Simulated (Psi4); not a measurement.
# RbNa (SMILES [Na][Rb]): MP3/def2-TZVP (core potential)

What is the energy change on altering one bond length of RbNa at MP3/def2-TZVP (core potential)? 

The results are computed with Psi4 1.11.

1 further run of the same task is left out (it didn't finish).

**1. The structure to begin with**

RbNa: 2 atoms, total charge 0, spin state singlet. As SMILES, `[Na][Rb]`. Geometry: relaxed at PBE0-D4/def2-TZVP.

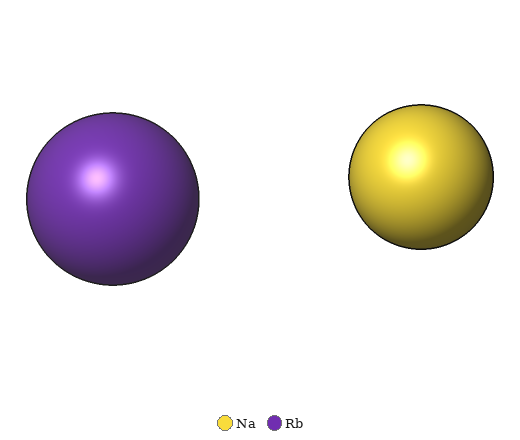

The structure, seen from a chosen angle (sodium yellow, rubidium purple).

**2. The energy at MP3/def2-TZVP (core potential)**

input.inp reads:

```
memory 2200 MB

molecule {
  0 1
  Na     0.000000     0.000000    -0.211020
  Rb     0.000000     0.000000     3.489100
  symmetry c1
}

set basis def2-TZVP
set puream true
set e_convergence 1e-09
set d_convergence 1e-08
set scf_type pk
set num_frozen_docc 1
set mp_type conv

E = energy('mp3')
print_variables()
```

The run is started by

```sh
$ psi4 -n 1 input.inp input.out
```

input.out:

```text
[...]
    !!!  WARNING: ECP capability is in beta. Please check occupations closely.  !!!
[...]
  Running in c1 symmetry.
[...]
  Nuclear repulsion =   14.158606709060788
[...]
  Multiplicity = 1
[...]
  Nalpha       = 10
  Nbeta        = 10
[...]
    Number of basis functions: 65
[...]
   @RHF iter   1:  -185.58405580069780   -5.90401e-01   2.82547e-03 ADIIS/DIIS
[...]
   @RHF iter  10:  -185.65102257087969   -5.28360e-11   8.16099e-09 DIIS
[...]
    Orbital Energies [Eh]
    ---------------------
    Doubly Occupied:
       1A    -40.447207     2A     -2.768218     3A     -1.578821
       4A     -1.488968     5A     -1.488579     6A     -1.488579
       7A     -0.811051     8A     -0.811051     9A     -0.810208
      10A     -0.142336
[...]
  @RHF Final Energy:  -185.65102257087969
   => Energetics <=
    Nuclear Repulsion Energy =             14.1586067090607877
    One-Electron Energy =                -295.9492194957199445
    Two-Electron Energy =                  96.1395902157794637
    Total Energy =                       -185.6510225708796895
[...]
 Multipole Moments:
 ------------------------------------------------------------------------------------
     Multipole            Electronic (a.u.)      Nuclear  (a.u.)        Total (a.u.)
 ------------------------------------------------------------------------------------
 L = 1.  Multiply by 2.5417464519 to convert [e a0] to [Debye]
 Dipole X            :          0.0000000            0.0000000            0.0000000
 Dipole Y            :         -0.0000000            0.0000000           -0.0000000
 Dipole Z            :         48.8592236          -47.1187869            1.7404368
 Magnitude           :                                                    1.7404368
[...]
	SCS-MP2 Total Energy (a.u.)        :  -185.89335848882766
	SOS-MP2 Total Energy (a.u.)        :  -185.88912593419695
[...]
	SOS-PI-MP2 Total Energy (a.u.)     :  -185.90744157752906
[...]
	MP2 Total Energy (a.u.)            :  -185.90182359808915
[...]
	SCS-MP3 Total Energy (a.u.)        :  -185.89664338279411
[...]
	MP3 Total Energy (a.u.)            :  -185.91496317395499
[...]
```

Run time: 8.4 s. Hardware: 1 thread of Intel Xeon at 2.50GHz (Skylake/Cascade Lake), shared host; peak memory 0.35 GiB.

**3. The distorted shape at the same level**

narb.xyz reads:

```xyz
2
NaRb
Na     0.000000     0.000000    -4.651200
Rb     0.000000     0.000000     3.489100
```

calc.py reads:

```python
import psi4

psi4.set_memory('2200 MB')
psi4.set_num_threads(1)
psi4.set_output_file('psi4.out', False)

with open('narb.xyz') as f:
    atoms = ''.join(f.readlines()[2:])
mol = psi4.geometry('0 1\n' + atoms + 'symmetry c1')

psi4.set_options({
    'basis': 'def2-TZVP',
    'puream': True,
    'e_convergence': 1e-09,
    'd_convergence': 1e-08,
    'scf_type': 'pk',
    'num_frozen_docc': 1,
    'mp_type': 'conv',
})

energy_value, wavefunction = psi4.energy("mp3", molecule=mol, return_wfn=True)
print(f'total energy {energy_value:.8f} hartree = {energy_value * 27.211386:.5f} eV')
```

The run is started by

```sh
$ python calc.py
```

psi4.out:

```text
[...]
    !!!  WARNING: ECP capability is in beta. Please check occupations closely.  !!!
[...]
  Running in c1 symmetry.
[...]
  Nuclear repulsion =    6.435701860659926
[...]
  Multiplicity = 1
[...]
  Nalpha       = 10
  Nbeta        = 10
[...]
    Number of basis functions: 65
[...]
   @RHF iter   1:  -185.47636966312027   -5.56081e-01   2.87705e-03 DIIS/ADIIS
[...]
   @RHF iter  12:  -185.60785427209132   -3.04112e-12   2.53974e-09 DIIS
[...]
    Orbital Energies [Eh]
    ---------------------
    Doubly Occupied:
       1A    -40.476600     2A     -2.795970     3A     -1.615868
       4A     -1.517325     5A     -1.517325     6A     -1.517196
       7A     -0.847960     8A     -0.847960     9A     -0.847251
      10A     -0.107570
[...]
  @RHF Final Energy:  -185.60785427209132
   => Energetics <=
    Nuclear Repulsion Energy =              6.4357018606599263
    One-Electron Energy =                -279.9050645732178850
    Two-Electron Energy =                  87.8615084404666220
    Total Energy =                       -185.6078542720913163
[...]
 Multipole Moments:
 ------------------------------------------------------------------------------------
     Multipole            Electronic (a.u.)      Nuclear  (a.u.)        Total (a.u.)
 ------------------------------------------------------------------------------------
 L = 1.  Multiply by 2.5417464519 to convert [e a0] to [Debye]
 Dipole X            :         -0.0000000            0.0000000           -0.0000000
 Dipole Y            :          0.0000000            0.0000000            0.0000000
 Dipole Z            :        106.8939853         -103.6617895            3.2321957
 Magnitude           :                                                    3.2321957
[...]
	SCS-MP2 Total Energy (a.u.)        :  -185.85603658156651
	SOS-MP2 Total Energy (a.u.)        :  -185.85327715690283
[...]
	SOS-PI-MP2 Total Energy (a.u.)     :  -185.87215584034988
[...]
	MP2 Total Energy (a.u.)            :  -185.86155543089387
[...]
	SCS-MP3 Total Energy (a.u.)        :  -185.86047166251890
[...]
	MP3 Total Energy (a.u.)            :  -185.87929575470343
[...]
```

The script printed:

```text
total energy -185.87929575 hartree = -5058.03327 eV
```

Run time: 8.1 s. Hardware: 1 thread of Intel Xeon at 2.50GHz (Skylake/Cascade Lake), shared host; peak memory 0.35 GiB.

**4. Outcome**

At MP3/def2-TZVP (core potential), 1 core orbital frozen:

```
                                                           quantity          value
                                          first shape: total energy  -185.91496 Eh
                   first shape: HOMO energy (Hartree–Fock orbitals)       -3.87 eV
                   first shape: LUMO energy (Hartree–Fock orbitals)       -0.02 eV
                 first shape: HOMO–LUMO gap (Hartree–Fock orbitals)        3.85 eV
            first shape: correlation energy (1 core orbital frozen)     -263.9 mEh
                                      distorted shape: total energy  -185.87930 Eh
               distorted shape: HOMO energy (Hartree–Fock orbitals)       -2.93 eV
               distorted shape: LUMO energy (Hartree–Fock orbitals)       -0.96 eV
             distorted shape: HOMO–LUMO gap (Hartree–Fock orbitals)        1.97 eV
        distorted shape: correlation energy (1 core orbital frozen)     -271.4 mEh
energy change with the Na1–Rb2 bond stretched from 3.700 to 8.140 Å       0.971 eV
```

One bond (distorted shape) is far stretched, which a spin-restricted single reference describes badly; perturbation theory on it can break down and give far too much correlation. With the Na1–Rb2 bond stretched from 3.700 to 8.140 Å the energy rises by 0.97 eV (22.4 kcal/mol). The first shape isn't relaxed at this level, so the change isn't measured from a minimum. A restricted reference can't describe the breaking bond well at this length.
